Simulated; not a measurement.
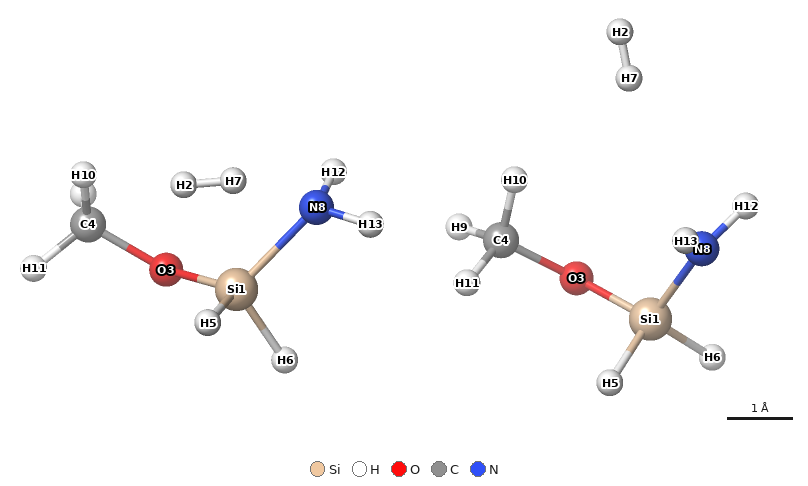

Two geometries of CH9NOSi (started from a transition state, displaced along its imaginary mode), drawn at one scale. One is the start of a relaxation, the other its converged end. A ball-and-stick model, seen at a tilt.

Theory: RKS PBE0-D4/def2-TZVP. (force threshold 0.005 eV/Å; at most 200 steps)

> Which one is relaxed?

The right one is the relaxed one. The largest move after the best rigid fit is that of H2, 2.44 Å. Largest moves by element: H 2.44 Å, N 0.73 Å, Si 0.69 Å, C 0.38 Å, O 0.34 Å. Some distances before and after: Si1–H2 2.003 → 4.650 Å, Si1–H7 1.887 → 3.909 Å, H7–N8 1.442 → 2.893 Å, Si1–N8 1.823 → 1.706 Å. Bond angles that change, for instance: Si1–O3–C4 135.0° → 123.0°, O3–Si1–H5 120.1° → 109.0°, Si1–N8–H12 113.9° → 123.9°. Among other motions, groups turn about O3–C4 by about 45°. The energy falls by 38.7 kcal/mol in 69 accepted moves (76 points after the start). The largest force component goes from 2.2 to 0.0036 eV/Å. The line search rejected the trial steps at points 28, 29, 44, 54, 58, 62, 72 of the run, counted from 0. The forces were under the threshold at step 60 (counted from 0), but the run went on from there. Cost: 3.1 min on 4 threads of Arm Neoverse V2, on a shared host.
